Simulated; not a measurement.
# WS2: 6 runs along one coordinate

System: WS2 (slab, 3 atoms in the cell).
Method: DFT PBE+D3(BJ), scalar-relativistic, plane waves, PAW, no spin polarisation.

The 6 runs differ only in the geometry, by a strain of the cell at fixed fractional positions. Against run 4, the strain is εxx = η and εyy = η.

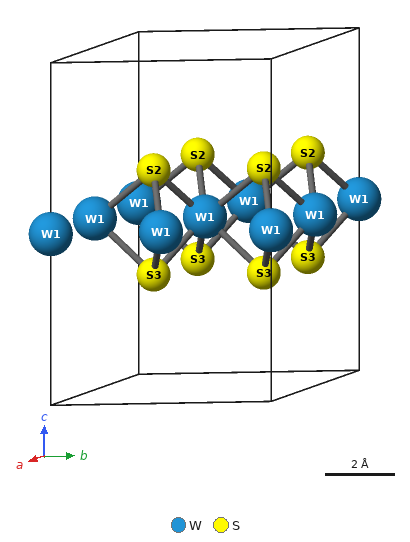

Figure 1. The structure of run 4 (ball-and-stick view of the 2 × 2 repeat of the cell, with the vacuum cut short, seen slightly off an axis; atoms are numbered from 1 in the order of the input).

## Input of run 4
```yaml
crystal:
  lattice:
    - [3.223, 0.0, 0.0]
    - [-1.6115, 2.7911998764, 0.0]
    - [0.0, 0.0, 32.0]
  atoms:
    - { symbol: W, position: [0.0, 0.0, 0.5] }
    - { symbol: S, position: [0.3333333333, 0.6666666667, 0.54796875] }
    - { symbol: S, position: [0.3333333333, 0.6666666667, 0.45203125] }
  periodic: [true, true, false]
basis:
  ecutwfc: 420
kpoints:
  mp_grid: { grid: [12, 12, 1] }
hamiltonian:
  xc: pbe
  dispersion: d3bj
scf:
  occupations: { method: gaussian, width: 0.02 }
output:
  forces: true
  stress: true
  eigenvalues: true
```

Command:
```bash
dft run input.yaml --threads 1 --pin off --max-ram 3072MiB --backend cpu --events-out ev --progress --plain --runs-dir out
```

Lattice vectors (Å) and fractional positions of run 4:
```
   3.223000    0.000000    0.000000
  -1.611500    2.791200    0.000000
   0.000000    0.000000   32.000000
W   0.000000  0.000000  0.500000
S   0.333333  0.666667  0.547969
S   0.333333  0.666667  0.452031
```

Run 3 differs from it as follows:
```diff
-    - [3.223, 0.0, 0.0]
-    - [-1.6115, 2.7911998764, 0.0]
+    - [3.096, 0.0, 0.0]
+    - [-1.548, 2.6812146501, 0.0]
```

## Results, with one run withheld

| run | strain parameter η (%) | free energy per atom, from the lowest run given (meV) | gap on the mesh (eV) |
| --- | --- | --- | --- |
| 1 | −7.8498 | 218.49 | 2.08 |
| 2 | −5.8951 | 100.06 | 2.12 |
| 3 | −3.9404 | ? | ? |
| 4 | 0.0000 | 0.00 | 1.39 |
| 5 | 1.9547 | 33.57 | 1.08 |
| 6 | 3.9094 | 92.79 | 0.82 |

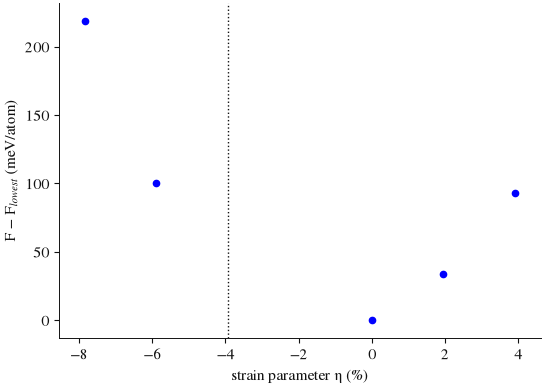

Figure 2. Free energy per atom of the runs given; the dotted line marks run 3.

Estimate the energy of run 3 from the others.

A cubic polynomial in the coordinate, fitted to the 5 runs given, misses them by at most 0.28 meV per atom. With x = η + 1.5762, it reads F = −6.0978 − 3.0533 x + 4.4829 x² − 0.11724 x³ (meV per atom). At run 3 it gives 27.73 meV per atom, and the run itself gives 28.16. The fit has its minimum at η = −1.2310 %. The gap on the mesh lies between 0.82 eV (run 6) and 2.12 eV (run 2); run 3 has 2.05 eV. These are gaps of this functional on this mesh, which can miss the band edges; they aren't the measured gap.

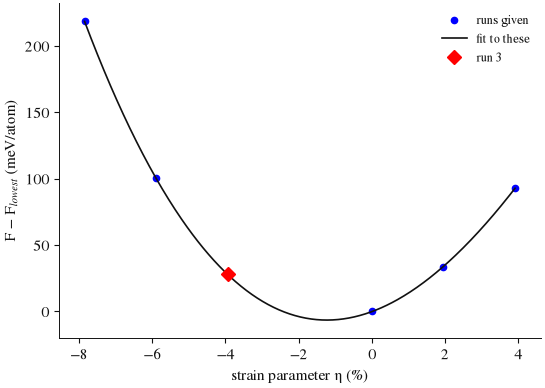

Figure 3. The fit and the withheld run.

## Output, shortened to warnings, some set-up lines, iterations and results (run 3)
```
Basis set: ecut = 420 eV, 5171 PW (Γ), exchange–correlation on 48×48×432 points (8 copies of the dense FFT grid, shifted against one another)
Symmetry: 12 space group operations
k-points: 19 of 144 (time reversal used)
Initial density: superposition of atomic densities (neutral atoms: chi_scale 0, normalization atom), corrected by the library's trained network
[...]
SCF iter   1: F=—  HF=-12192.226467 eV  |F-HF|=—  |Δ(HF+E_count)|=         —  Δρ=3.13e-3  dr2=4.62e-2  ethr=1.77e-3  ⟨swp⟩=17.3  Hψ=3514  notcnv=0
SCF iter   2: F=—  HF=-12192.229905 eV  |F-HF|=—  |Δ(HF+E_count)|=   3.44e-3  Δρ=2.27e-3  dr2=2.90e-2  ethr=1.78e-4  ⟨swp⟩=5.1  Hψ=1088  notcnv=0
SCF iter   3: F=—  HF=-12192.226199 eV  |F-HF|=—  |Δ(HF+E_count)|=   3.71e-3  Δρ=1.07e-3  dr2=1.44e-3  ethr=1.12e-4  ⟨swp⟩=3.8  Hψ=678  notcnv=0
SCF iter   4: F=—  HF=-12192.228504 eV  |F-HF|=—  |Δ(HF+E_count)|=   2.30e-3  Δρ=1.82e-4  dr2=8.21e-5  ethr=5.53e-6  ⟨swp⟩=3.7  Hψ=898  notcnv=0
SCF iter   5: F=—  HF=-12192.228566 eV  |F-HF|=—  |Δ(HF+E_count)|=   6.26e-5  Δρ=6.29e-5  dr2=9.44e-6  ethr=3.16e-7  ⟨swp⟩=3.4  Hψ=726  notcnv=0
SCF iter   6: F=—  HF=-12192.228566 eV  |F-HF|=—  |Δ(HF+E_count)|=   5.21e-8  Δρ=1.91e-5  dr2=9.73e-7  ethr=3.63e-8  ⟨swp⟩=3.1  Hψ=688  notcnv=0
SCF iter   7: F=-12192.228566 eV  HF=-12192.228566 eV  |F-HF|=1.72e-8  |Δ(HF+E_count)|=   1.09e-7  Δρ=5.51e-6  dr2=6.94e-8  ethr=3.85e-10  ⟨swp⟩=9.0  Hψ=2612  notcnv=0
SCF 1 converged in 7 iterations: F = -12192.228566 eV  dr2 = 6.94e-8
SCF converged after 7 iterations
Free energy (F): -12192.228566 eV
Harris-Foulkes:  -12192.228566 eV  (|F-HF|=1.72e-8)
Internal energy: -12192.228566 eV  (E = F + TS)
E sigma→0 (E₀):  -12192.228566 eV
Fermi energy:    -4.683725 eV
--- Per-component energies (eV) ---
  E_band       = -624.428099
  E_kinetic    = 672.949899
  E_local      = -50128.873280  (includes V_loc(G=0)·N_el)
  E_nonlocal   = 57.648913
  E_hartree    = 24663.708425
  E_xc         = -464.454790
  E_vxc        = -418.042862  (∫ρ·V_xc dr)
  E_paw        = -9763.564190  (= ΣΔE_a)
  E_vpaw       = -135.520334  (= ΣTr[D̂ρ^β])
  E_aug_tail   = -0.000060  (compensation charges beyond the density's cutoff)
  E_ewald      = 22771.335328
  E_disp       = -0.978812  (pairwise vdW)
  E_smearing   = -0.000000  (= −TS)
  E_closure    = 0.000000  (closes the sum)
  Σ components = -12192.228566   (vs F -12192.228566, Δ=0.00e0)
--- Forces (eV/Å), atoms counted from 1 ---
  atom   1  W      0.00000000     0.00000000     0.00000000
  atom   2  S      0.00000000    -0.00000000     1.41576283
  atom   3  S     -0.00000000    -0.00000000    -1.41576283
  max |Σ_I F_I| component: 1.16e-33 eV/Å
--- 2D stress c σ (N/m, compression-positive) ---
        7.226474       0.000000       0.000000
        0.000000       7.226474       0.000000
        0.000000       0.000000       0.000000
  P = ½ c Tr σ = 7.2265 N/m
```

Notes: Spin–orbit coupling is left out, which matters for W.

Time and hardware: 6 timed runs behind this (PBE+D3(BJ) single point; inputs of 3 atoms) took 8.9 to 9.7 s of wall time each (median 9.3 s), on one thread of Arm Neoverse V1. The hosts were shared, so the times are rough. The program was a development build.
